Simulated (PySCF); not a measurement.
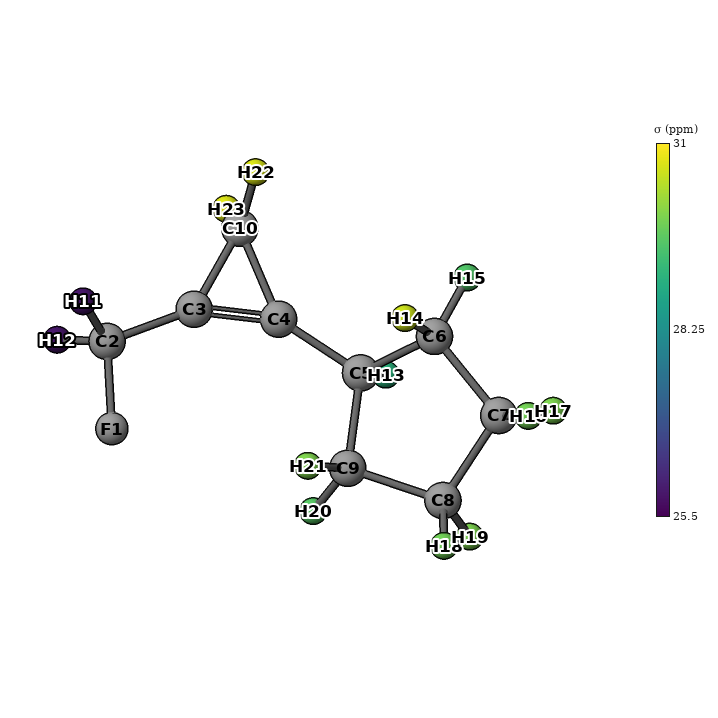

Atoms are coloured by their isotropic NMR shieldings (H only, the others grey). The geometry was computed by an optimisation with GFN2-xTB. No frequency run is at hand to confirm it as a minimum. Level of theory: GIAO PBE0/pcSseg-1 NMR shielding, non-relativistic, gas phase (PySCF 2.14.0).

List the isotropic NMR shieldings of the H atoms.

```csv
atom,σ (ppm)
H11,25.86
H12,25.85
H13,29.04
H14,30.57
H15,29.51
H16,29.84
H17,29.91
H18,29.81
H19,29.92
H20,29.56
H21,29.94
H22,30.67
H23,30.69
```

The PBE0/pcSseg-1 NMR shielding run behind this (23 atoms in its input) took 56 s of wall time on one thread of Arm Neoverse V1, with a peak memory of 1.1 GiB. The host was shared with other jobs, which can slow a run.
